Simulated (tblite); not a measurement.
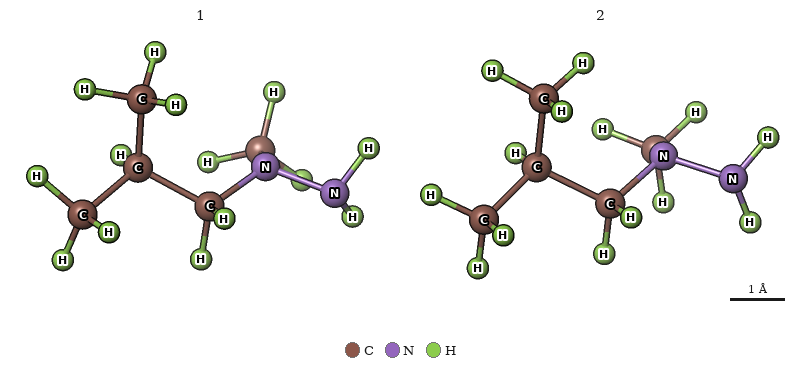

Two geometries of C$_{5}$H$_{14}$N$_{2}$, drawn at one scale. One is the start of a relaxation, the other its converged end. Style: ball-and-stick. Shown at a tilt.

Method: GFN2-xTB geometry optimisation, gas phase in tblite 0.8.0. 

Which of the two is the end point?

Structure 2 is the relaxed one. An H atom moves most after the best rigid fit: 0.82 Å. By element the largest moves are H 0.82 Å, N 0.30 Å, C 0.11 Å. Near-neighbour distances that change, for instance: C–H 1.134 → 1.088 Å, C–N 1.412 → 1.455 Å, H–N 1.053 → 1.016 Å, C–H 1.114 → 1.088 Å. Bond angles that change, for instance: N–C–H 115.7° → 109.4°, C–C–H 104.5° → 110.4°, C–N–N 114.8° → 109.0°. Among other motions, groups turn about C–N by about 45°, C–C by about 30°, N–N by about 20°. The energy falls by 83.0 kJ/mol in 109 geometry steps.
